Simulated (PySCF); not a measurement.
# C7H10: a changed input and its effect

System: C7H10, SMILES C=C=C(C)C1CC1.
Method of the first run: GIAO PBE0/Sadlej pVTZ NMR shielding, non-relativistic, gas phase (PySCF 2.14.0).

The geometry comes from this level: GFN2-xTB. Text and figures count atoms from 1; the logs count them from 0 in places.

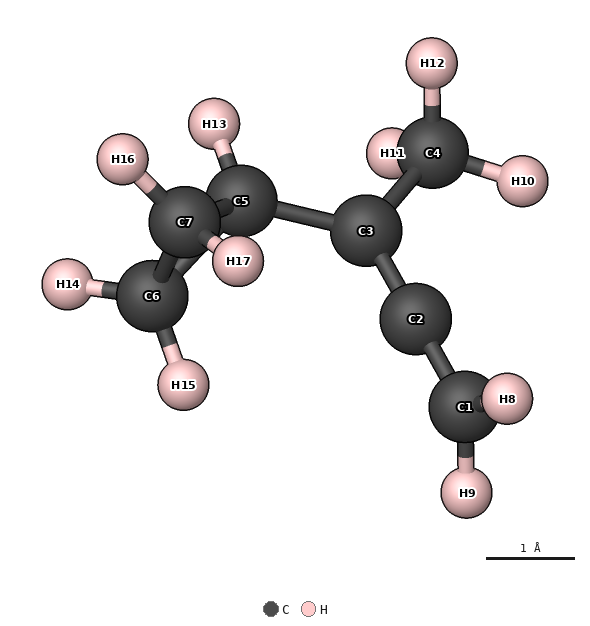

Figure 1. The structure (ball-and-stick view, seen at a tilt; atoms are numbered from 1 in the order of the input).

**Input file, the first run**
```
{"job": {"kind": "nmr", "xc": "PBE0", "basis": "Sadlej pVTZ", "pop": true}, "charge": 0, "multiplicity": 1}
C     -1.986832    -1.603620    -0.048435
C     -1.246013    -0.541578    -0.068283
C     -0.497134     0.524305    -0.088638
C     -1.089834     1.900232    -0.234883
C      0.983730     0.459964     0.031980
C      1.626022    -0.557203     0.936912
C      1.741576    -0.705025    -0.544651
H     -2.247495    -2.136436    -0.951103
H     -2.388309    -2.004379     0.870756
H     -2.172843     1.849007    -0.310544
H     -0.825579     2.513751     0.626432
H     -0.697003     2.382912    -1.129441
H      1.460842     1.430646    -0.027549
H      2.501342    -0.266178     1.498414
H      0.970564    -1.235291     1.461797
H      2.697035    -0.517453    -1.011677
H      1.162931    -1.481623    -1.020997
```

The first line tells a small driver script what to run in PySCF; the rest is the geometry in Å.

Command:
```bash
OMP_NUM_THREADS=1 python <driver script> task.json out
```

Hardware: 1 CPU thread, shared host.

**Output (the first run)**
```
coarse grid: 13808 points
cycle   1  E = -272.3297046207  dE =  1.005e+00  |g| = 3.786e-01  |ddm| = 4.574e+01
cycle   2  E = -272.3294789975  dE =  2.256e-04  |g| = 3.911e-01  |ddm| = 7.753e+00
cycle   3  E = -272.3715577176  dE = -4.208e-02  |g| = 4.842e-02  |ddm| = 4.104e+00
cycle   4  E = -272.3717927003  dE = -2.350e-04  |g| = 3.735e-02  |ddm| = 4.094e-01
cycle   5  E = -272.3721367179  dE = -3.440e-04  |g| = 6.511e-03  |ddm| = 1.943e-01
cycle   6  E = -272.3721470312  dE = -1.031e-05  |g| = 2.181e-03  |ddm| = 5.346e-02
cycle   7  E = -272.3721482246  dE = -1.193e-06  |g| = 4.965e-04  |ddm| = 1.636e-02
final grid: 132176 points
cycle   8  E = -272.3831417762  dE = -4.894e-05  |g| = 7.853e-03  |ddm| = 1.240e+00
cycle   9  E = -272.3831355312  dE =  6.245e-06  |g| = 9.267e-03  |ddm| = 2.251e-01
cycle  10  E = -272.3831583055  dE = -2.277e-05  |g| = 1.746e-03  |ddm| = 8.322e-02
cycle  11  E = -272.3831591216  dE = -8.161e-07  |g| = 2.408e-04  |ddm| = 9.781e-03
cycle  12  E = -272.3831591345  dE = -1.299e-08  |g| = 9.307e-05  |ddm| = 2.289e-03
cycle  13  E = -272.3831591367  dE = -2.151e-09  |g| = 2.132e-05  |ddm| = 8.611e-04
cycle  14  E = -272.3831591368  dE = -1.187e-10  |g| = 3.315e-06  |ddm| = 2.545e-04
converged SCF energy = -272.3831591368

GIAO shielding tensors (ppm)
atom      isotropic    diamagn.    paramagn.     s11        s22        s33       span
  0 C      115.177     105.497       9.680     28.521    135.679    181.332    152.811
  1 C      -11.473     405.146    -416.619    -47.216      3.645      9.152     56.368
  2 C       85.557     176.814     -91.257     12.886     90.930    152.855    139.968
  3 C      177.113     209.515     -32.402    156.036    164.905    210.399     54.363
  4 C      185.426     195.996     -10.570    157.814    160.364    238.101     80.287
  5 C      185.987     187.588      -1.601    151.710    186.479    219.772     68.062
  6 C      186.623     185.782       0.841    152.723    187.026    220.121     67.399
  7 H       27.118      26.451       0.667     24.076     25.951     31.328      7.252
  8 H       27.129      26.292       0.838     24.101     25.945     31.342      7.240
  9 H       29.970      10.798      19.171     25.798     28.396     35.714      9.916
 10 H       30.042      24.373       5.669     26.234     28.477     35.416      9.182
 11 H       30.047      24.032       6.016     26.242     28.468     35.432      9.190
 12 H       30.931      27.071       3.860     24.135     29.211     39.448     15.313
 13 H       30.931      26.650       4.282     25.670     25.954     41.171     15.502
 14 H       31.496      36.799      -5.304     26.474     29.066     38.947     12.472
 15 H       30.942      26.398       4.545     25.678     25.969     41.180     15.502
 16 H       31.468      37.013      -5.546     26.404     29.046     38.953     12.550
```

For the second run the input was changed thus:
```diff
-"basis": "Sadlej pVTZ"
-"pop": true
+"basis": "pcSseg-1"
```

How does the second run compare with the first run?

The total energy of the second run is 50.7 kcal/mol higher, which measures the change of settings and not a stability. The LUMO goes from 0.02 to 0.57 eV. Of all shieldings, the largest change is that of C2, by −17.3 ppm. The SCF takes 13 iterations against 14. The basis functions go from 258 to 169.

**Output (the second run)**
```
coarse grid: 13808 points
cycle   1  E = -272.2154074486  dE =  9.855e-01  |g| = 3.853e-01  |ddm| = 3.858e+00
cycle   2  E = -272.2173616518  dE = -1.954e-03  |g| = 3.927e-01  |ddm| = 8.127e-01
cycle   3  E = -272.2582539277  dE = -4.089e-02  |g| = 4.428e-02  |ddm| = 4.414e-01
cycle   4  E = -272.2584964348  dE = -2.425e-04  |g| = 2.998e-02  |ddm| = 5.743e-02
cycle   5  E = -272.2587099483  dE = -2.135e-04  |g| = 6.438e-03  |ddm| = 2.603e-02
cycle   6  E = -272.2587194012  dE = -9.453e-06  |g| = 2.173e-03  |ddm| = 7.946e-03
final grid: 132176 points
cycle   7  E = -272.3023361008  dE = -4.329e-05  |g| = 8.528e-03  |ddm| = 4.970e-02
cycle   8  E = -272.3023321374  dE =  3.963e-06  |g| = 9.556e-03  |ddm| = 1.602e-02
cycle   9  E = -272.3023549273  dE = -2.279e-05  |g| = 6.662e-04  |ddm| = 8.142e-03
cycle  10  E = -272.3023550336  dE = -1.063e-07  |g| = 2.182e-04  |ddm| = 9.405e-04
cycle  11  E = -272.3023550443  dE = -1.074e-08  |g| = 8.763e-05  |ddm| = 2.985e-04
cycle  12  E = -272.3023550461  dE = -1.746e-09  |g| = 2.114e-05  |ddm| = 8.775e-05
cycle  13  E = -272.3023550461  dE = -9.845e-11  |g| = 3.456e-06  |ddm| = 1.914e-05
converged SCF energy = -272.3023550461

GIAO shielding tensors (ppm)
atom      isotropic    diamagn.    paramagn.     s11        s22        s33       span
  0 C      104.784     264.249    -159.465     14.879    129.804    169.669    154.789
  1 C      -28.802     262.959    -291.762    -66.105    -19.612     -0.691     65.414
  2 C       75.444     258.478    -183.034     -3.063     80.327    149.069    152.133
  3 C      163.114     244.720     -81.606    146.788    158.672    183.883     37.095
  4 C      174.684     248.928     -74.245    147.152    153.422    223.477     76.325
  5 C      173.319     252.506     -79.187    140.710    173.105    206.143     65.432
  6 C      173.828     252.488     -78.660    141.802    173.266    206.417     64.615
  7 H       26.745      30.912      -4.167     24.525     24.795     30.914      6.389
  8 H       26.751      30.974      -4.223     24.518     24.819     30.915      6.397
  9 H       29.770      29.031       0.739     25.420     27.907     35.984     10.564
 10 H       29.659      28.812       0.846     25.446     28.122     35.408      9.962
 11 H       29.663      28.792       0.870     25.467     28.092     35.429      9.962
 12 H       31.171      33.113      -1.942     23.703     29.813     39.998     16.294
 13 H       30.882      30.710       0.172     25.153     26.606     40.888     15.735
 14 H       31.327      32.465      -1.137     25.481     29.461     39.041     13.560
 15 H       30.888      30.691       0.198     25.140     26.628     40.897     15.757
 16 H       31.300      32.481      -1.182     25.392     29.448     39.058     13.666
```

**The two runs side by side**

| quantity | the first run | the second run |
| --- | --- | --- |
| outcome | converged | converged |
| total energy (hartree) | −272.383159 | −272.302355 |
| HOMO (eV) | −6.47 | −6.50 |
| LUMO (eV) | 0.02 | 0.57 |
| dipole moment (D) | 0.64 | 0.62 |
| shielding of C1 (ppm) | 115.2 | 104.8 |
| shielding of C2 (ppm) | −11.5 | −28.8 |
| shielding of C3 (ppm) | 85.6 | 75.4 |
| shielding of C4 (ppm) | 177.1 | 163.1 |
| shielding of C5 (ppm) | 185.4 | 174.7 |
| shielding of C6 (ppm) | 186.0 | 173.3 |
| shielding of C7 (ppm) | 186.6 | 173.8 |
| SCF iterations | 14 | 13 |
| basis functions | 258 | 169 |
| wall time (shared host) | 49 s | 21 s |

Hardware used for the timed runs behind this: one thread of Arm Neoverse V1. The machines were shared with other jobs.
